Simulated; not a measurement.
Run report: CH$_{8}$Sn, geometry relaxation (part 2 of 2)

CH$_{8}$Sn; RKS B3LYP-D4/def2-SVP. The input holds or restrains some coordinates. It belongs to a series of runs on one base structure; here: pulled along the bonds that form and break, towards end B.

Geometry of the input (Å):
```
Sn 0.0000  0.0000  0.0000
C  0.0000  0.0000  2.5000
H  -0.9996  -0.3092  2.8705
H  0.7676  -0.7111  2.8705
H  0.2320  1.0203  2.8705
H  1.6408  0.0000  -0.5794
H  -0.8195  1.4198  -0.5794
H  -0.8195  -1.4198  -0.5794
H  1.0699  1.6134  0.6433
H  0.8382  1.2641  1.6686
```

Trajectory as extended XYZ, continued
```
10
Properties=species:S:1:pos:R:3:forces:R:3 step=6 energy=-6997.71115
Sn    0.1825    0.2791   -0.5019    0.1722   0.2480  -0.0514
C     0.1091    0.1538    2.8497    0.5438   0.6902  -0.5003
H    -0.9235   -0.2076    2.8068   -0.0873   0.1209   0.0251
H     0.8185   -0.6660    3.0428   -0.0641   0.2509   0.4991
H     0.2323    1.0886    3.4196   -0.1457  -0.5916   1.1219
H     1.7754   -0.1586   -0.9448   -0.0118  -0.2856  -1.1576
H    -0.9887    1.4632   -0.8985   -0.1997  -0.1173  -1.0623
H    -0.7187   -1.2511   -0.4068    0.3714   0.6002   0.6473
H     0.9850    1.5407    0.3980   -0.1898  -0.2082   0.7692
H     0.4379    0.6352    1.9204   -0.3891  -0.7075  -0.2910
10
Properties=species:S:1:pos:R:3:forces:R:3 step=7 energy=-6998.40997
Sn    0.2144    0.3275   -0.4955    0.2370   0.3373  -0.5715
C     0.1097    0.1582    2.8680    0.1637   0.3576   0.0310
H    -0.9275   -0.2036    2.8213    0.0431   0.0439   0.0986
H     0.8086   -0.6590    3.0994   -0.0837   0.0766   0.2748
H     0.2162    1.0322    3.5339   -0.1102  -0.4328   0.4121
H     1.7452   -0.1846   -1.1357   -0.3485  -0.0129  -0.7063
H    -0.9937    1.4301   -1.0771    0.1589  -0.2750  -0.6685
H    -0.6670   -1.1714   -0.2836    0.2681   0.4250   0.5790
H     0.9927    1.5604    0.4432   -0.1874  -0.2655   0.4267
H     0.4114    0.5878    1.9112   -0.1409  -0.2543   0.1241
10
Properties=species:S:1:pos:R:3:forces:R:3 step=8 energy=-6998.83813
Sn    0.2425    0.3698   -0.4930    0.2010   0.2916  -0.8854
C     0.1037    0.1497    2.8784   -0.0104   0.1516   0.4227
H    -0.9350   -0.2112    2.8315    0.0737   0.0003   0.0426
H     0.7904   -0.6673    3.1396   -0.0568  -0.0410   0.1015
H     0.1938    0.9769    3.6025   -0.0720  -0.2131   0.1240
H     1.6766   -0.1759   -1.3152   -0.3695   0.0711  -0.3291
H    -0.9544    1.3819   -1.2476    0.2280  -0.2613  -0.3243
H    -0.6152   -1.0928   -0.1142    0.2229   0.3480   0.4226
H     1.0021    1.5796    0.4840   -0.1699  -0.2681   0.1372
H     0.4054    0.5668    1.9191   -0.0470  -0.0792   0.2881
10
Properties=species:S:1:pos:R:3:forces:R:3 step=9 energy=-6999.05485
Sn    0.2625    0.4012   -0.4931    0.1432   0.2050  -0.9501
C     0.0957    0.1373    2.8802    0.0103   0.1481   0.6302
H    -0.9416   -0.2211    2.8124    0.0432  -0.0082  -0.0283
H     0.7685   -0.6884    3.1508   -0.0350  -0.0694  -0.0022
H     0.1673    0.9261    3.6495   -0.0589  -0.1437   0.0008
H     1.5991   -0.1641   -1.4437   -0.2333   0.0419  -0.1077
H    -0.9108    1.3273   -1.3707    0.1342  -0.1675  -0.1114
H    -0.5624   -1.0154    0.0579    0.1857   0.2900   0.2261
H     1.0122    1.5978    0.5050   -0.1388  -0.2276  -0.0528
H     0.4196    0.5767    1.9370   -0.0506  -0.0685   0.3953
10
Properties=species:S:1:pos:R:3:forces:R:3 step=10 energy=-6999.17631
Sn    0.2770    0.4060   -0.5020    0.1719   0.1428  -0.7635
C     0.0851    0.1429    2.8685    0.0929   0.3552   0.6967
H    -0.9515   -0.1896    2.7105    0.0691   0.0266  -0.0303
H     0.7437   -0.7269    3.0209   -0.0632   0.0330  -0.0459
H     0.1328    0.7985    3.7619   -0.0673  -0.2839  -0.1006
H     1.5556   -0.2071   -1.5004   -0.1979   0.0550  -0.0331
H    -0.9242    1.2575   -1.4119    0.1148  -0.1253  -0.0327
H    -0.4866   -0.9490    0.2304    0.1041   0.1642   0.0681
H     1.0356    1.6041    0.4853   -0.1042  -0.1646  -0.1569
H     0.4427    0.7411    2.0220   -0.1203  -0.2029   0.3981
10
Properties=species:S:1:pos:R:3:forces:R:3 step=11 energy=-6999.21779
Sn    0.2863    0.3916   -0.5003    0.1773   0.1734  -0.6703
C     0.0819    0.1624    2.8654    0.2889   0.7183   0.7632
H    -0.9466   -0.1467    2.6125    0.1506   0.1359   0.0407
H     0.7303   -0.7361    2.9027   -0.1179   0.2859  -0.0753
H     0.0921    0.6660    3.8728   -0.0725  -0.4707  -0.6285
H     1.5069   -0.2380   -1.5517   -0.1042   0.0211   0.0267
H    -0.9201    1.1928   -1.4410    0.0451  -0.0672   0.0256
H    -0.4431   -0.9195    0.3269    0.0692   0.0827  -0.0069
H     1.0493    1.5992    0.4746   -0.0907  -0.1685  -0.2354
H     0.4729    0.9057    2.1233   -0.3459  -0.7111   0.7602
10
Properties=species:S:1:pos:R:3:forces:R:3 step=12 energy=-6999.27242
Sn    0.3121    0.3432   -0.5035    0.2612   0.2396  -0.4405
C     0.0656    0.2214    2.8544    0.0240   0.2474   0.6231
H    -0.9600   -0.0406    2.5604    0.0104   0.0281  -0.0232
H     0.7175   -0.6556    2.7282   -0.0071   0.0496  -0.0285
H     0.0654    0.5207    3.9171    0.0019  -0.0622  -0.0853
H     1.4645   -0.2390   -1.6462   -0.0312  -0.0032   0.0370
H    -0.9321    1.1510   -1.3678   -0.0491   0.0146   0.0039
H    -0.3532   -0.9693    0.3567    0.0012  -0.0669  -0.0344
H     1.0897    1.4846    0.5411   -0.0436  -0.1488  -0.4134
H     0.4403    1.0612    2.2448   -0.1675  -0.2981   0.3613
10
Properties=species:S:1:pos:R:3:forces:R:3 step=13 energy=-6999.29107
Sn    0.3446    0.3028   -0.5027    0.1709   0.2123  -0.3530
C     0.0365    0.2666    2.8520    0.0438   0.1865   0.4672
H    -0.9872    0.0569    2.5129   -0.0045   0.0147  -0.0164
H     0.6628   -0.6230    2.6992   -0.0073  -0.0080   0.0017
H     0.0166    0.5144    3.9242   -0.0147  -0.0069  -0.0064
H     1.4196   -0.1732   -1.7597   -0.0132  -0.0007  -0.0032
H    -0.9878    1.1365   -1.2031    0.0065  -0.0115   0.0270
H    -0.2263   -1.0913    0.3045    0.0242  -0.0309  -0.0276
H     1.1687    1.3780    0.5740   -0.0170  -0.1450  -0.4448
H     0.4625    1.1098    2.2841   -0.1887  -0.2105   0.3555
10
Properties=species:S:1:pos:R:3:forces:R:3 step=14 energy=-6999.30509
Sn    0.3702    0.2722   -0.4984    0.1060   0.1288  -0.4147
C     0.0089    0.3025    2.8510    0.0263   0.2062   0.2639
H    -1.0031    0.1431    2.4401    0.1397   0.0276   0.0592
H     0.6038   -0.6149    2.7340   -0.0498  -0.0037   0.0077
H    -0.0673    0.5471    3.9219   -0.0231   0.0218  -0.0463
H     1.3510   -0.0943   -1.8823   -0.1155   0.0557   0.1323
H    -1.0479    1.1253   -1.0283    0.1890  -0.1368   0.1075
H    -0.0814   -1.2115    0.2524    0.0458   0.1296  -0.0780
H     1.2603    1.2867    0.5900   -0.0327  -0.1673  -0.4838
H     0.5154    1.1213    2.3048   -0.2858  -0.2618   0.4522
10
Properties=species:S:1:pos:R:3:forces:R:3 step=15 energy=-6999.29922 accepted=F
Sn    0.4087    0.2542   -0.4971   -0.1620   0.0469  -0.4372
C    -0.0123    0.3218    2.8446    0.1816   0.2519   0.1225
H    -1.0085    0.2039    2.3750    0.2701  -0.0061   0.0913
H     0.5387   -0.6367    2.8292   -0.1932   0.1457  -0.0126
H    -0.1449    0.6453    3.8896   -0.0030  -0.0111  -0.0650
H     1.2836    0.0200   -1.9837   -0.1360   0.0445   0.2195
H    -1.0977    1.0777   -0.8444    0.3720  -0.1560   0.0921
H     0.0149   -1.2912    0.1797    0.1298   0.2034  -0.0915
H     1.3398    1.2055    0.6069    0.0151  -0.1291  -0.4961
H     0.5877    1.0770    2.2854   -0.4743  -0.3900   0.5770
10
Properties=species:S:1:pos:R:3:forces:R:3 step=16 energy=-6999.31814
Sn    0.3859    0.2636   -0.4975    0.1497   0.1364  -0.3160
C    -0.0040    0.3111    2.8454    0.0302   0.1558   0.2824
H    -1.0085    0.1750    2.4136    0.0712   0.0173   0.0320
H     0.5585   -0.6308    2.7690   -0.0372   0.0139   0.0106
H    -0.1016    0.5899    3.9058   -0.0094   0.0145  -0.0358
H     1.3052   -0.0451   -1.9267   -0.0523   0.0308   0.0570
H    -1.0593    1.1024   -0.9335    0.0864  -0.0670   0.0590
H    -0.0099   -1.2402    0.2314    0.0294   0.0564  -0.0385
H     1.3026    1.2556    0.5867   -0.0112  -0.1483  -0.4776
H     0.5412    1.0961    2.2909   -0.2567  -0.2098   0.4269
10
Properties=species:S:1:pos:R:3:forces:R:3 step=17 energy=-6999.32702
Sn    0.3971    0.2551   -0.4981    0.2122   0.1458  -0.2437
C    -0.0171    0.3201    2.8394    0.0644   0.1154   0.2951
H    -1.0167    0.2105    2.3925    0.0220   0.0105   0.0026
H     0.5088   -0.6465    2.7992   -0.0439   0.0613   0.0115
H    -0.1275    0.6312    3.8897    0.0055   0.0049  -0.0398
H     1.2702    0.0079   -1.9633   -0.0438   0.0142   0.0125
H    -1.0763    1.0753   -0.8415    0.0373  -0.0258   0.0286
H     0.0597   -1.2686    0.2098    0.0168   0.0006  -0.0203
H     1.3452    1.2224    0.5811   -0.0146  -0.1266  -0.4733
H     0.5664    1.0702    2.2764   -0.2559  -0.2004   0.4268
10
Properties=species:S:1:pos:R:3:forces:R:3 step=18 energy=-6999.32867
Sn    0.4477    0.2371   -0.4848    0.0679   0.1718  -0.4066
C    -0.0407    0.3314    2.8409    0.1100   0.0865   0.2276
H    -1.0324    0.2625    2.3690    0.0254   0.0068  -0.0112
H     0.4298   -0.6661    2.8511   -0.0597   0.1173   0.0088
H    -0.1658    0.6874    3.8753    0.0279  -0.0019  -0.0453
H     1.1659    0.0626   -2.0500    0.0434   0.0375   0.1578
H    -1.0541    1.0399   -0.7228   -0.0284  -0.0250   0.0571
H     0.1680   -1.3291    0.1549    0.0578   0.0334   0.0413
H     1.3904    1.2228    0.5824    0.0667  -0.2031  -0.4984
H     0.6011    1.0290    2.2692   -0.3110  -0.2233   0.4691
10
Properties=species:S:1:pos:R:3:forces:R:3 step=19 energy=-6999.33123
Sn    0.4347    0.2385   -0.4981    0.2524   0.0259  -0.2525
C    -0.0649    0.3455    2.8254    0.2354   0.0229   0.1578
H    -1.0453    0.3297    2.3203    0.1123  -0.0162   0.0151
H     0.3279   -0.6895    2.9079   -0.1379   0.3299  -0.0270
H    -0.2026    0.7667    3.8361    0.0696  -0.0342  -0.1143
H     1.1303    0.1570   -2.0933   -0.1555   0.0521   0.2356
H    -1.1231    0.9957   -0.5473    0.2089  -0.1171  -0.0124
H     0.3247   -1.3660    0.1296   -0.0517   0.1286  -0.0833
H     1.4743    1.1359    0.5648   -0.0476  -0.0721  -0.5232
H     0.6539    0.9642    2.2399   -0.4858  -0.3197   0.6041
10
Properties=species:S:1:pos:R:3:forces:R:3 step=20 energy=-6999.34912
Sn    0.4516    0.2224   -0.4923    0.2116   0.1178  -0.1693
C    -0.0686    0.3521    2.8255    0.0688   0.1290   0.2463
H    -1.0427    0.3663    2.3165   -0.0047   0.0046  -0.0146
H     0.2812   -0.6856    2.9188    0.0034  -0.0048  -0.0043
H    -0.1862    0.7878    3.8284    0.0040  -0.0038   0.0005
H     1.1050    0.2034   -2.0843   -0.0078   0.0069   0.0042
H    -1.1065    0.9414   -0.5266    0.0005  -0.0037   0.0022
H     0.3403   -1.3877    0.0871    0.0011   0.0005   0.0028
H     1.4688    1.1406    0.5663    0.0010  -0.0971  -0.4754
H     0.6670    0.9367    2.2458   -0.2779  -0.1494   0.4077
```

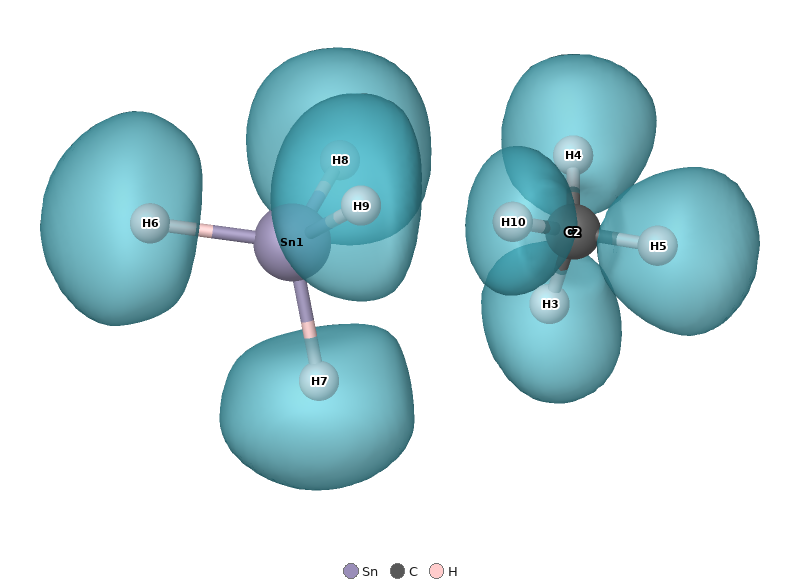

Isosurface of the ELF at 0.75 (cyan), seen at a tilt. Core shells and regions of very low density are left out. Profiles from the grid: C2···Sn1 (3.36 Å): the ELF is only about 0 between them.

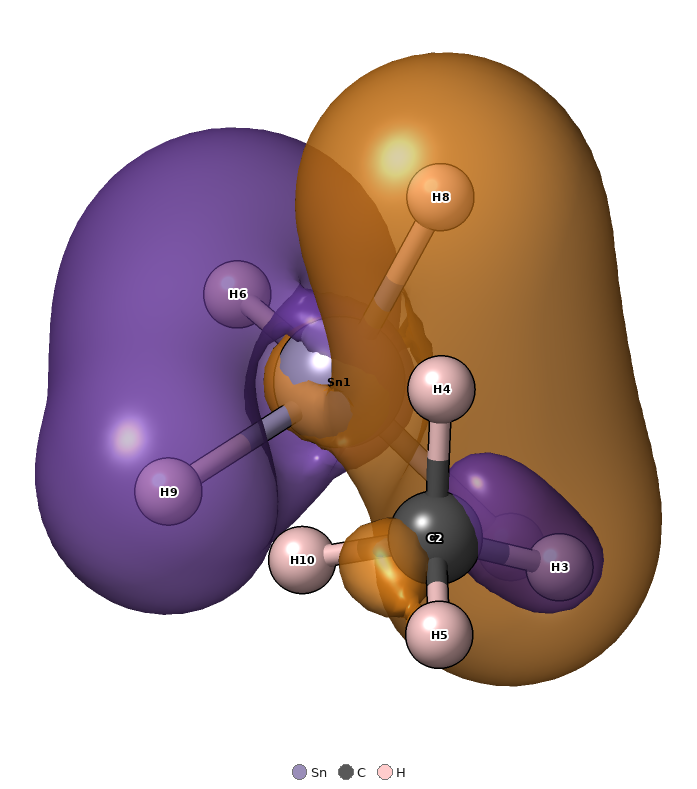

One frontier orbital at ±0.08 Å⁻³ᐟ² (orange and purple are the two phases), seen at an oblique angle. The HOMO−1, at −8.77 eV. It lies mainly on Sn1 (40 %), H6 (20 %), H8 (15 %) and H7 (10 %).

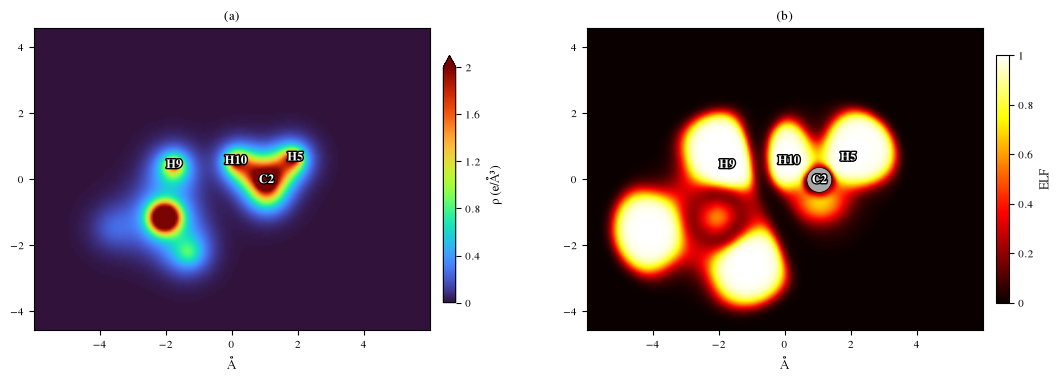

(a) electron density; (b) electron localisation function on the plane of atoms H5, C2 and H10. Grey discs, where drawn, cover atomic cores.

Cost: the B3LYP-D4/def2-SVP relaxation behind this (10 atoms in its input) needed 17 s on 2 threads of AMD EPYC 9R45 (Zen 5), with a peak memory of 0.18 GiB. The command was `dft run input.yaml --threads 2 --pin off --max-ram 3072MiB --backend cpu --events-out ev --progress --plain --runs-dir out`. The host was shared, so the time is rough. The program was a development build.
